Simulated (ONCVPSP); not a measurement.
**Pseudopotential generation, with input and output: W**

- system: tungsten (W, Z = 74), core [Xe] 4f14, reference valence 5d4 6s2, valence charge 6.
- method: ONCV potential, PBE, scalar-relativistic, made with ONCVPSP 4.0.1

### Outcome

```tsv
quantity	value
outcome	ended with an error
hardware	1 CPU thread, shared host
wall time	1 s
```

### What went wrong

The generator stopped with the message “optimize: ERROR ps0norm > uunorm, code will stop”. In words: the continuity conditions at rc already need more norm inside rc than the all-electron wave has, so norm conservation cannot be met. It was at work on the p channel when it stopped.

### Input
```
# ATOM AND REFERENCE CONFIGURATION
# atsym  z   nc   nv     iexc    psfile
  W 74.00   12    2        4      upf
#
#   n    l    f
    1    0    2.00
    2    0    2.00
    2    1    6.00
    3    0    2.00
    3    1    6.00
    3    2   10.00
    4    0    2.00
    4    1    6.00
    4    2   10.00
    4    3   14.00
    5    0    2.00
    5    1    6.00
    5    2    4.00
    6    0    2.00
#
# PSEUDOPOTENTIAL AND OPTIMIZATION
# lmax
    2
#
#   l,   rc,      ep,       ncon, nbas, qcut
    0    2.60    0.00    4    7    2.10
    1    2.05    0.17    4    8    3.50
    2    1.85    0.00    5    8    5.30
#
# LOCAL POTENTIAL
# lloc, lpopt,  rc(5),   dvloc0
    4    5    1.20    2.00
#
# VANDERBILT-KLEINMAN-BYLANDER PROJECTORs
# l, nproj, debl
    0    2    2.70
    1    2    0.80
    2    2    3.00
#
# MODEL CORE CHARGE
# icmod, fcfact, rcfact
    3    4.00    1.00
#
# LOG DERIVATIVE ANALYSIS
# epsh1, epsh2, depsh
   -2.00    5.00    0.02
#
# OUTPUT GRID
# rlmax, drl
    6.00    0.01
#
# TEST CONFIGURATIONS
# ncnf
    4
# nvcnf
#   n    l    f
    2
    5    2    4.00
    6    0    1.00
#
    2
    5    2    4.00
    6    0    0.00
#
    2
    5    2    3.00
    6    0    0.00
#
    3
    5    2    4.00
    6    0    1.00
    6    1    1.00
#
```

Command:
```bash
oncvpsp.x < W.dat > W.out
```

### Output (extracts)
```
ONCVPSP  (Optimized Norm-Conservinng Vanderbilt PSeudopotential)
scalar-relativistic version 4.0.1

#   n    l    f        energy (Ha)
    1    0    2.00    -2.5540165E+03
    2    0    2.00    -4.4081250E+02
    2    1    6.00    -3.8546869E+02
    3    0    2.00    -1.0152223E+02
    3    1    6.00    -8.5135760E+01
    3    2   10.00    -6.6302367E+01
    4    0    2.00    -2.0944040E+01
    4    1    6.00    -1.5570103E+01
    4    2   10.00    -8.7621447E+00
    4    3   14.00    -1.2203271E+00
    5    0    2.00    -2.9058909E+00
    5    1    6.00    -1.5876493E+00
    5    2    4.00    -1.6464925E-01
    6    0    2.00    -2.0995059E-01

Reference configufation results
  iterations    36
  all-electron total energy (Ha)   -1.61425134D+04

Begin loop to  construct optimized pseudo wave functions
and semi-local pseudopoentials for all angular momenta

   Wellstate for l =  0  n =  8
     eigenvalue =   2.4900
     asymptotic potential =   2.9900
     half-point radius =  4.0830

Calculating optimized projector #   1

 for l=   0

    Fraction of norm inside rc  0.336499
    Optimizing pswf for qcut=   2.09 a_B^-1,  ecut=   2.19 Ha
    Residual kinetic energy error=  7.20D-03 Ha

    Energy error per electron        Cutoff
         Ha          eV             Ha
         0.01000     0.27211        1.99
         0.00100     0.02721        7.17
         0.00010     0.00272       15.63
         0.00001     0.00027       18.69

Calculating optimized projector #   2

 for l=   0

    Fraction of norm inside rc  0.175698
    Optimizing pswf for qcut=   2.09 a_B^-1,  ecut=   2.19 Ha
    Residual kinetic energy error=  3.58D-01 Ha

    Energy error per electron        Cutoff
         Ha          eV             Ha
         0.01000     0.27211        9.22
         0.00100     0.02721       19.52
         0.00010     0.00272       23.02
         0.00001     0.00027       25.41

   Wellstate for l =  1  n =  6
     eigenvalue =   0.1700
     asymptotic potential =   0.6700
     half-point radius =  3.9085

   Wellstate for l =  1  n =  7
     eigenvalue =   0.9700
     asymptotic potential =   1.4700
     half-point radius =  4.6854

Calculating optimized projector #   1

 for l=   1

    Fraction of norm inside rc  0.114755
    Optimizing pswf for qcut=   3.50 a_B^-1,  ecut=   6.11 Ha

optimize: ERROR ps0norm > uunorm, code will stop
```

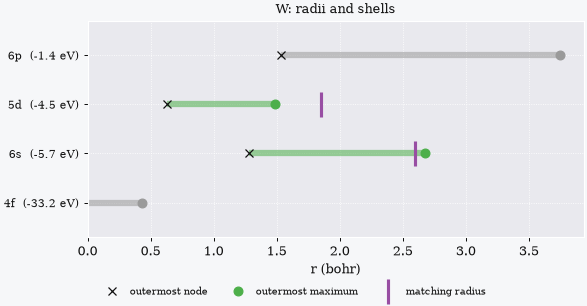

**Figure 1.** Outer shells of the all-electron reference atom: each bar runs from the outermost node (or the nucleus) to the outermost maximum of u(r); the tick is the radius chosen for the pseudo-wave. Shells without a tick have no pseudo-wave of their own. Levels, nodes and maxima are from ld1.x, scalar-relativistic.

- Radii against the shells: 6s: 2.60 bohr, between node and maximum; 5d: 1.85 bohr, outside the maximum.
